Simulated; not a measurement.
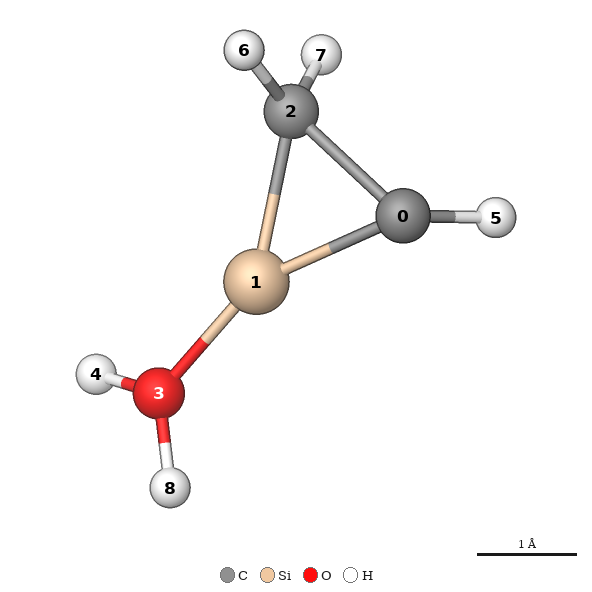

Starting geometry of the run. Atoms are numbered from 0, in the order of the input.

Input:

```yaml
crystal:
  periodic: [false, false, false]
  atoms:
    - {symbol: C, position_ang: [0.519686, 0.930759, -0.222820]}
    - {symbol: Si, position_ang: [-0.693534, -0.245561, 0.314895]}
    - {symbol: C, position_ang: [0.859304, -0.677659, -0.406311]}
    - {symbol: O, position_ang: [-2.056818, -0.715232, 0.932643]}
    - {symbol: H, position_ang: [-2.102184, -1.598632, 1.330695]}
    - {symbol: H, position_ang: [1.148938, 1.459668, 0.490714]}
    - {symbol: H, position_ang: [0.925514, -1.021630, -1.436806]}
    - {symbol: H, position_ang: [1.679725, -1.049164, 0.204827]}
    - {symbol: H, position_ang: [-2.776703, -0.168042, 1.272961]}
basis:
  gaussian: {orbitals: def2-SVP}
total_charge: 1
hamiltonian: {xc: pbe, dispersion: d4}
relax: {f_tol: 0.03, max_steps: 250}
```

Command:

```sh
dft run in.yaml --threads 2 --pin off --events-out ev --progress --plain --max-ram 4352MiB
```

Output (its end):

```
mean field -12056.86911761 eV, -443.0817676329 hartree, gradient 2.3e-5 eV, S^2 0.000000; 1 other end points of the search recorded, 0 dependent functions left out
the calculation of the forces begins
reference -12056.86915210 eV, -443.0817689003 hartree; 19, 19 occupied and 66, 66 virtual orbitals, 945 factors
Total energy: -12057.01489028 eV, -443.0871246794 hartree
Atom 0 at     0.343414    -0.145888     0.197792 Å, force     0.012848     0.007090    -0.005958 eV/Å
Atom 1 at    -1.098912    -1.153892    -0.366334 Å, force    -0.008311    -0.000016     0.022611 eV/Å
Atom 2 at     1.477902    -0.394006    -0.518553 Å, force     0.026093     0.003616    -0.022130 eV/Å
Atom 3 at    -2.276118    -0.454517     1.006818 Å, force    -0.007727     0.020098     0.020556 eV/Å
Atom 4 at    -3.212225    -0.738546     1.101716 Å, force    -0.004336    -0.015686    -0.023292 eV/Å
Atom 5 at     0.392668     0.600257     1.013856 Å, force    -0.015603    -0.006065     0.012379 eV/Å
Atom 6 at     1.505828    -1.123339    -1.352354 Å, force    -0.008166     0.008659     0.015094 eV/Å
Atom 7 at     2.434170     0.118165    -0.308103 Å, force    -0.009282    -0.011952    -0.007441 eV/Å
Atom 8 at    -2.062799     0.206274     1.705960 Å, force     0.014483    -0.005742    -0.011819 eV/Å
Dipole moment:    -0.561017     0.191748     0.487341 e Å
```

Timing: the run behind this (9 atoms in its input) took 28 s on 2 threads of Arm Neoverse V1. The host was shared, so the time is rough. The program was a development build.
